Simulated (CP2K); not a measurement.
# CH8BGeN (SMILES B[CH2][GeH2][NH2]), step by step

We compute a structure relaxation (GFN0-xTB), then the harmonic vibrations of CH8BGeN. 

The results are computed with CP2K 2026.2.

### 1 Starting point

The species is CH8BGeN (12 atoms), meant as a singlet with charge 0. As SMILES, `B[CH2][GeH2][NH2]`. All atoms were displaced at random from a relaxed shape. The run starts from this shape.

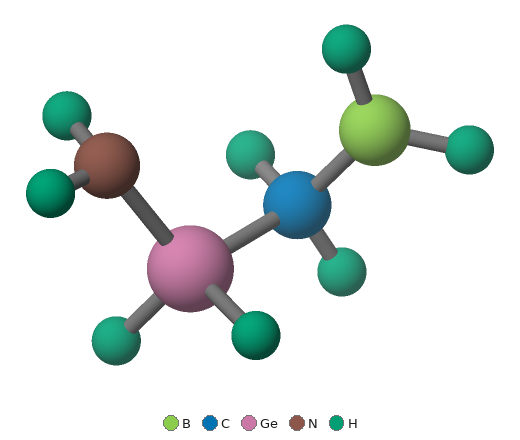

Viewed from a chosen angle; boron green, carbon blue, germanium pink, nitrogen brown, hydrogen teal.

### 2 A geometry optimisation at GFN0-xTB (run 1)

molecule.pdb

```
HETATM    1 B    MOL A   1      -1.053   1.494   0.390  1.00  0.00           B
HETATM    2 C    MOL A   1      -1.021   0.248  -0.524  1.00  0.00           C
HETATM    3 Ge   MOL A   1       0.705  -0.495  -0.609  1.00  0.00          GE
HETATM    4 N    MOL A   1       1.375  -0.961   1.063  1.00  0.00           N
HETATM    5 H    MOL A   1      -1.470   2.488  -0.099  1.00  0.00           H
HETATM    6 H    MOL A   1      -0.850   1.460   1.551  1.00  0.00           H
HETATM    7 H    MOL A   1      -1.697  -0.573  -0.096  1.00  0.00           H
HETATM    8 H    MOL A   1      -1.360   0.472  -1.564  1.00  0.00           H
HETATM    9 H    MOL A   1       0.718  -1.696  -1.495  1.00  0.00           H
HETATM   10 H    MOL A   1       1.643   0.660  -1.163  1.00  0.00           H
HETATM   11 H    MOL A   1       2.260  -1.348   1.086  1.00  0.00           H
HETATM   12 H    MOL A   1       0.678  -1.703   1.473  1.00  0.00           H
END
```

qs.inp

```
&GLOBAL
   PROJECT qs
   RUN_TYPE GEO_OPT
   PRINT_LEVEL LOW
&END GLOBAL

&FORCE_EVAL
   METHOD QS
   &DFT
      ! Quickstep
      &QS
         METHOD XTB
         EPS_DEFAULT 1.0E-10
         &XTB
            GFN_TYPE 0
            CHECK_ATOMIC_CHARGES F
         &END XTB
      &END QS
      &POISSON
         PERIODIC NONE
         POISSON_SOLVER ANALYTIC
      &END POISSON
      &SCF
         SCF_GUESS ATOMIC
         EPS_SCF 1.0E-07
         MAX_SCF 150
         ADDED_MOS 4
         &DIAGONALIZATION
            ALGORITHM STANDARD
         &END DIAGONALIZATION
         &MIXING
            METHOD DIRECT_P_MIXING
            ALPHA 0.4
         &END MIXING
         &SMEAR ON
            METHOD FERMI_DIRAC
            ELECTRONIC_TEMPERATURE [K] 300
         &END SMEAR
      &END SCF
      &PRINT
         &MOMENTS
            PERIODIC F
            REFERENCE COM
            MAX_MOMENT 1
         &END MOMENTS
         &MULLIKEN OFF
         &END MULLIKEN
         &HIRSHFELD OFF
         &END HIRSHFELD
      &END PRINT
   &END DFT
   &SUBSYS
      ! vacuum box
      &CELL
         ABC 16 16.2 15.1
         PERIODIC NONE
      &END CELL
      &TOPOLOGY
         COORD_FILE_NAME molecule.pdb
         COORD_FILE_FORMAT PDB
         CONN_FILE_FORMAT OFF
         &CENTER_COORDINATES
         &END CENTER_COORDINATES
      &END TOPOLOGY
   &END SUBSYS
&END FORCE_EVAL

! ionic moves
&MOTION
   &GEO_OPT
      OPTIMIZER BFGS
      MAX_ITER 100
      MAX_FORCE 1.0E-04
      RMS_FORCE 6.7E-05
   &END GEO_OPT
   &PRINT
      &TRAJECTORY
         &EACH
            GEO_OPT 1
         &END EACH
      &END TRAJECTORY
      &FORCES ON
         &EACH
            GEO_OPT 1
         &END EACH
      &END FORCES
      &RESTART OFF
      &END RESTART
      &RESTART_HISTORY OFF
      &END RESTART_HISTORY
   &END PRINT
&END MOTION
```

On the command line:

```
$ OMP_NUM_THREADS=1 cp2k.psmp qs.inp > qs.out
```

Output:

```text
CP2K| version string:                                       CP2K version 2026.2
[...]
 GLOBAL| Method name                                                        CP2K
[...]
 GLOBAL| Run type                                                        GEO_OPT
[...]
                             - Atoms:                                         12
[...]
                             - Spherical basis functions:                     37
[...]
 Number of electrons:                                                         24
[...]
 ENERGY| Total FORCE_EVAL ( QS ) energy [hartree]            -12.874330067473522
[...]
 OPT| Step number                                                              0
[...]
 OPT| Total energy [hartree]                                      -12.8743300675
[...]
 OPT| Step number                                                             60
[...]
 OPT| Total energy [hartree]                                      -12.8935601366
[...]
 OPT| Step number                                                             61
[...]
 OPT| Total energy [hartree]                                      -12.8935602391
[...]
 ***                    GEOMETRY OPTIMIZATION COMPLETED                      ***
[...]
  Fermi energy:                                                -0.28272306211545
[...]
 TB_DIPOLE| Moment [Debye]         -0.39595688      -0.34539308      -0.68642393
 TB_DIPOLE| Derivative [a.u.]       0.00000000       0.00000000       0.00000000
 ENERGY| Total FORCE_EVAL ( QS ) energy [hartree]            -12.893560239149242
[...]
```

Wall time 1.4 s (1 thread of Arm Neoverse N1, shared host); peak memory 0.14 GiB.

Step by step:

```csv
step,energy from the first frame kept (eV),largest force (eV/Å)
1,0.0000,1.3033
4,-0.1136,0.1946
7,-0.1271,0.0850
10,-0.1347,0.0955
13,-0.1418,0.1258
16,-0.1505,0.1432
19,-0.1557,0.0585
22,-0.1603,0.1131
25,-0.1632,0.0482
28,-0.1648,0.0786
31,-0.1680,0.0938
34,-0.1701,0.0458
37,-0.1708,0.0246
40,-0.1715,0.0326
43,-0.1724,0.0287
46,-0.1729,0.0339
49,-0.1730,0.0083
52,-0.1732,0.0108
55,-0.1732,0.0081
58,-0.1733,0.0080
61,-0.1733,0.0049
62,-0.1733,0.0049
```

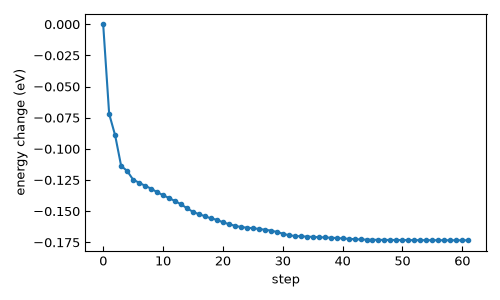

Energy along the run.

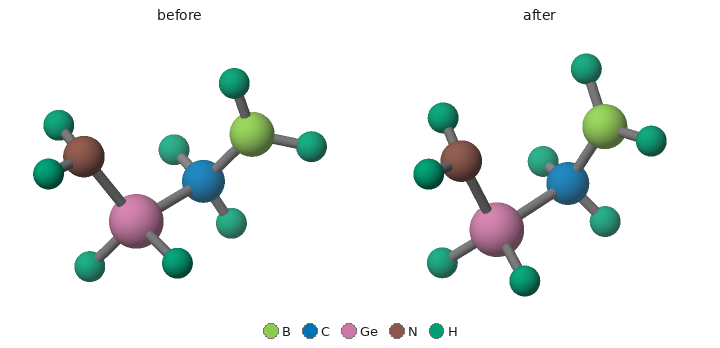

Before and after, at one scale.

After the run. Bond lengths: B1–C2 1.554 Å, C2–Ge3 1.973 Å, Ge3–N4 1.842 Å, B1–H5 1.182 Å, B1–H6 1.181 Å, C2–H7 1.094 Å, C2–H8 1.093 Å, Ge3–H9 1.505 Å, Ge3–H10 1.502 Å, N4–H11 1.013 Å, N4–H12 1.014 Å. Some angles: B1–C2–Ge3 111.1°, C2–Ge3–N4 104.5°, B1–C2–H7 110.4°, B1–C2–H8 109.9°, Ge3–C2–H7 108.4°, Ge3–C2–H8 109.3°, C2–B1–H5 119.9°, C2–B1–H6 120.5°, C2–Ge3–H9 112.3°, C2–Ge3–H10 114.1°.

### 3 The harmonic vibrations at GFN0-xTB (run 2)

molecule.pdb

```
HETATM    1 B    MOL A   1       6.623   9.002   8.109  1.00  0.00           B
HETATM    2 C    MOL A   1       6.634   7.947   6.968  1.00  0.00           C
HETATM    3 Ge   MOL A   1       8.416   7.122   6.780  1.00  0.00          GE
HETATM    4 N    MOL A   1       9.061   7.018   8.503  1.00  0.00           N
HETATM    5 H    MOL A   1       6.983  10.107   7.894  1.00  0.00           H
HETATM    6 H    MOL A   1       6.273   8.705   9.197  1.00  0.00           H
HETATM    7 H    MOL A   1       5.907   7.156   7.172  1.00  0.00           H
HETATM    8 H    MOL A   1       6.354   8.419   6.022  1.00  0.00           H
HETATM    9 H    MOL A   1       8.352   5.768   6.125  1.00  0.00           H
HETATM   10 H    MOL A   1       9.419   7.984   6.068  1.00  0.00           H
HETATM   11 H    MOL A   1      10.029   6.756   8.646  1.00  0.00           H
HETATM   12 H    MOL A   1       8.499   6.553   9.207  1.00  0.00           H
END
```

molecule.inp

```
&GLOBAL
  PROJECT molecule
  RUN_TYPE VIBRATIONAL_ANALYSIS
  PRINT_LEVEL LOW
&END GLOBAL

&FORCE_EVAL
  METHOD QS
  &DFT
    CHARGE 0
    MULTIPLICITY 1
    &QS
      METHOD XTB
      EPS_DEFAULT 1.0E-10
      &XTB
        GFN_TYPE 0
        CHECK_ATOMIC_CHARGES F
      &END XTB
    &END QS
    &POISSON
      PERIODIC NONE
      POISSON_SOLVER ANALYTIC
    &END POISSON
    &SCF
      SCF_GUESS ATOMIC
      EPS_SCF 1.0E-08
      MAX_SCF 150
      ADDED_MOS 4
      &DIAGONALIZATION
        ALGORITHM STANDARD
      &END DIAGONALIZATION
      &MIXING
        METHOD DIRECT_P_MIXING
        ALPHA 0.4
      &END MIXING
      &SMEAR ON
        METHOD FERMI_DIRAC
        ELECTRONIC_TEMPERATURE [K] 300
      &END SMEAR
    &END SCF
    &PRINT
      &MOMENTS
        PERIODIC F
        REFERENCE COM
        MAX_MOMENT 1
      &END MOMENTS
      &MULLIKEN OFF
      &END MULLIKEN
      &HIRSHFELD OFF
      &END HIRSHFELD
    &END PRINT
  &END DFT
  &SUBSYS
    &CELL
      ABC [angstrom] 16.1 16.3 15.2
      PERIODIC NONE
    &END CELL
    &TOPOLOGY
      COORD_FILE_NAME molecule.pdb
      COORD_FILE_FORMAT PDB
      CONN_FILE_FORMAT OFF
      &CENTER_COORDINATES
      &END CENTER_COORDINATES
    &END TOPOLOGY
  &END SUBSYS
&END FORCE_EVAL

&VIBRATIONAL_ANALYSIS
  DX 0.01
  INTENSITIES T
  NPROC_REP 1
  &PRINT
    &PROGRAM_RUN_INFO ON
    &END PROGRAM_RUN_INFO
  &END PRINT
&END VIBRATIONAL_ANALYSIS
```

On the command line:

```
$ OMP_NUM_THREADS=1 cp2k.psmp -i molecule.inp > molecule.out 2>&1
```

Output:

```text
CP2K| version string:                                       CP2K version 2026.2
[...]
 GLOBAL| Method name                                                        CP2K
[...]
 GLOBAL| Run type                                           VIBRATIONAL_ANALYSIS
[...]
                             - Atoms:                                         12
[...]
                             - Spherical basis functions:                     37
[...]
  Dipole moment [Debye]
    X=    0.00261822 Y=    0.00006360 Z=    0.01124600     Total=     0.01154693
 VIB|
[...]
 VIB|Frequency (cm^-1)  5.7291015139E+01    1.3105140060E+02    1.6526053968E+02
 VIB|IR int (KM/Mole)   3.8304964607E-01    2.2088714666E+00    2.1938213552E+00
[...]
 VIB|Frequency (cm^-1)  2.3515364057E+03    2.3801216685E+03    2.9969254650E+03
 VIB|IR int (KM/Mole)   1.0580906017E+03    5.1870783358E+02    4.5740351960E+01
[...]
 VIB|Frequency (cm^-1)  3.0122151553E+03    3.3486292253E+03    3.3942434598E+03
 VIB|IR int (KM/Mole)   3.9160434046E+01    8.5013752008E+01    2.7987191814E+01
[...]
```

Run time: 1.6 s. Hardware: 1 thread of Arm Neoverse N1, shared host; peak memory 0.14 GiB.

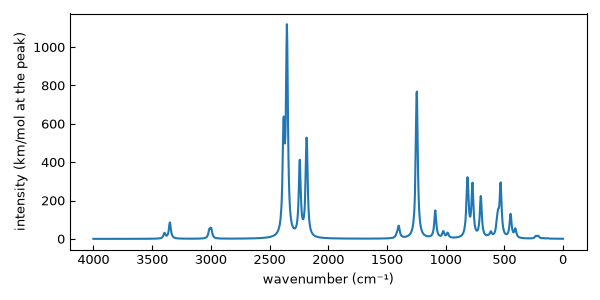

Harmonic infrared spectrum, unscaled, lines broadened by 10 cm⁻¹.

### 4 Summary of results

| quantity | value |
| --- | --- |
| run 1, GFN0-xTB: total energy at the end | -12.89356 Eh |
| run 1, GFN0-xTB: dipole moment (from atomic charges alone) | 0.86 D |
| run 1, GFN0-xTB: dispersion energy | -8.55 kJ/mol |
| run 2, GFN0-xTB: lowest harmonic wavenumber | 57 cm⁻¹ |
| run 2, GFN0-xTB: highest harmonic wavenumber | 3394 cm⁻¹ |
| run 2, GFN0-xTB: zero-point energy | 219.6 kJ/mol |

The optimisation (run 1, GFN0-xTB) took 61 steps and changed the energy by -0.523 eV. All 30 modes are real, so the shape is a minimum at this level.
